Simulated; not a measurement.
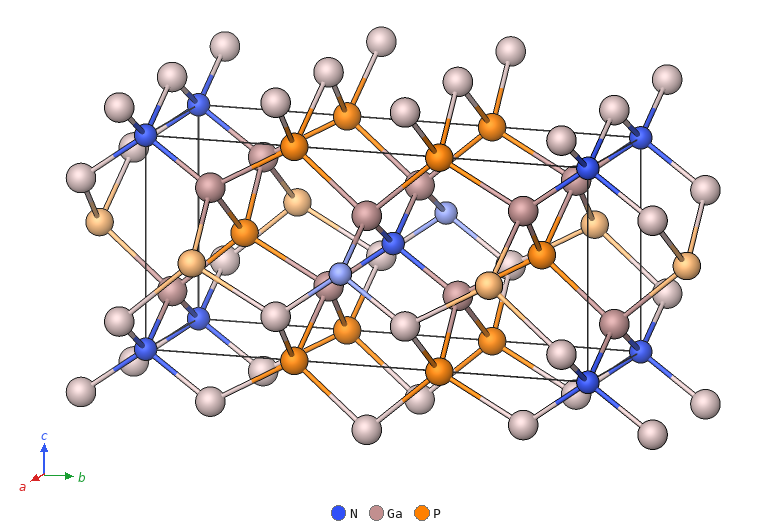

We look at a ball-and-stick model of the crystal slightly off an axis. Thin lines show the conventional unit cell, with boundary atoms drawn in all their periodic places. Atoms of adjacent cells appear where they bond to atoms in the box, in fainter colours.

Ga$_{3}$P$_{2}$N, space group Imm2 (No. 44), a = 3.633 Å, b = 10.946 Å, c = 5.095 Å, α = 90.00°, β = 90.00°, γ = 90.00°. Origin of the cell: a structure type filled with these elements by a generator (whether the compound takes this form wasn't checked). Earlier steps of the study, as a rule a relaxation of our own, may have changed the cell and positions, so they can lie some per cent off the listed ones. The program was used for an electronic-structure calculation on it.

This one geometry was computed with an electronic-structure code (DFT, plane waves, PAW) at five levels of theory: PBE, PBE0, HSE06, PBE with spin-orbit coupling and r2SCAN. It was relaxed beforehand with r2SCAN.

**Which level gives the highest pressure at this volume, and what does that say about its equilibrium volume?**

Highest: PBE (3.2 GPa) and PBE with spin-orbit coupling (3.2 GPa), which points to the largest equilibrium volume. Lowest, with the smallest volume: PBE0 (0.2 GPa), HSE06 (0.4 GPa) and r2SCAN (0.0 GPa). Levels within 0.5 GPa of each other can't be told apart.

**How does the band gap change with the level of theory?**

PBE with spin-orbit coupling: a gap of 0.35 eV, indirect, though the smallest direct gap is only 7 meV larger; PBE: a gap of 0.35 eV, indirect, though the smallest direct gap is only 7 meV larger; r2SCAN: a gap of 0.69 eV, indirect, though the smallest direct gap is only 8 meV larger; HSE06: a gap of 1.16 eV, indirect; PBE0: a gap of 1.80 eV, indirect.

**Collect the results in a table.**

| level | cutoff (eV) | k-mesh of the run's cell | gap (eV) | pressure (GPa) |
| --- | --- | --- | --- | --- |
| PBE | 420 | 8×8×8 | 0.35 | 3.2 |
| PBE0 | 420 | 6×6×6 | 1.80 | 0.2 |
| HSE06 | 420 | 6×6×6 | 1.16 | 0.4 |
| PBE with spin-orbit coupling | 420 | 8×8×8 | 0.35 | 3.2 |
| r2SCAN | 500 | 8×8×8 | 0.69 | 0.0 |

Gaps are taken on the k-mesh, the band path or extra points of each run.

Cost: 5 timed runs behind this (inputs of 6 atoms) took 11 s to 4.6 min of wall time each (median 48 s), on 4 threads of Arm Neoverse V2. Of these: PBE band structure, 11 s; r2SCAN single point, 20 s; HSE06 single point, 4.6 min; PBE0 single point, 4.6 min. Launch command: `dft run input.yaml --threads 4 --pin off --max-ram 6451MiB --backend cpu --events-out ev --progress --plain --runs-dir out`. The times give a sense of scale, and aren't a controlled comparison. The hosts were shared, and the program was a development build.
